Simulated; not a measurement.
The calculation's input:

```
crystal:
  periodic: [false, false, false]
  atoms:
    - {symbol: Zr, position_ang: [-0.094426, -0.559020, -0.560741]}
    - {symbol: C, position_ang: [0.153919, 1.747069, 1.031424]}
    - {symbol: O, position_ang: [0.011037, -2.451511, -0.203398]}
    - {symbol: C, position_ang: [0.274850, -1.916278, 1.092013]}
    - {symbol: H, position_ang: [0.105733, 0.705943, 1.405469]}
    - {symbol: N, position_ang: [1.507368, 0.047728, -1.709810]}
    - {symbol: N, position_ang: [-2.044269, -0.007096, -0.922292]}
    - {symbol: H, position_ang: [0.704961, 2.291791, 1.796961]}
    - {symbol: H, position_ang: [-0.848218, 2.154535, 0.921701]}
    - {symbol: H, position_ang: [0.725816, 1.841681, 0.102454]}
    - {symbol: H, position_ang: [-0.489179, -2.195144, 1.822579]}
    - {symbol: H, position_ang: [1.278212, -2.163471, 1.449196]}
    - {symbol: H, position_ang: [1.600086, 0.825416, -2.349292]}
    - {symbol: H, position_ang: [2.349306, -0.510403, -1.779720]}
    - {symbol: H, position_ang: [-2.823774, -0.604867, -0.677945]}
    - {symbol: H, position_ang: [-2.411421, 0.793626, -1.418601]}
basis:
  gaussian: {orbitals: def2-TZVPP}
hamiltonian: {xc: pbe0, dispersion: d4}
output: {orbitals: {seedname: orbitals}}
```

Launched as:

```sh
dft run in.yaml --threads 2 --pin off --events-out ev --progress --plain --max-ram 32768MiB --backend cuda --devices 0, --max-vram 18GiB
```

The product side of a reaction path; geometry: PBE0-D4/def2-TZVP; core potentials replace the inner electrons of Zr.

All numbers below come from an electronic-structure code, RKS PBE0-D4/def2-TZVPP.

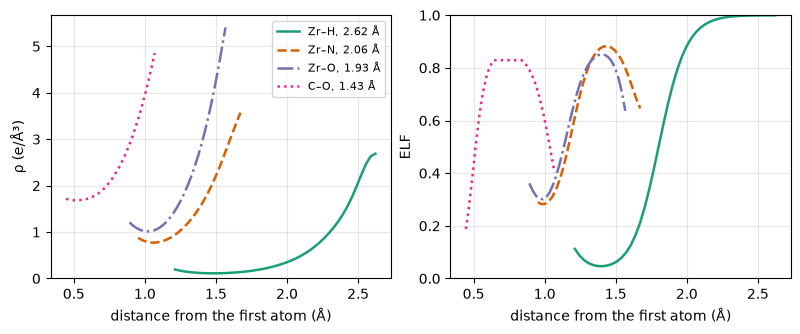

C2H10N2OZr. Electron density and ELF along straight lines between neighbouring atoms. The curves leave out the atomic cores.

Q: What can be read from the curves?

A: Zr1···H10 (2.62 Å): the density falls to about 0.11 e/Å³ on the way; the ELF dips to about 0.05 between them.
Zr–N (2.06 Å): ρ is about 0.78 e/Å³ halfway; the ELF peaks at about 0.90 in the valence shell of N, 0.6 Å from its nucleus, and is about 0.30 at the midpoint.
Zr–O (1.93 Å): ρ is about 1 e/Å³ halfway; the ELF peaks at about 0.85 in the valence shell of O, 0.5 Å from its nucleus, and drops to about 0.30 between the two atoms.
C–O (1.43 Å): ρ at the midpoint is about 1.9 e/Å³, with its minimum of 1.7 e/Å³ about 0.5 Å from C; the ELF peaks at about 0.85 between the atoms, as expected for a polar covalent bond.

Cost: the PBE0-D4/def2-TZVPP run behind this (16 atoms in its input) needed 21 s on one NVIDIA H100 GPU, with 2 threads (processor not recorded). The GPU was shared with other jobs. The program was a development build.
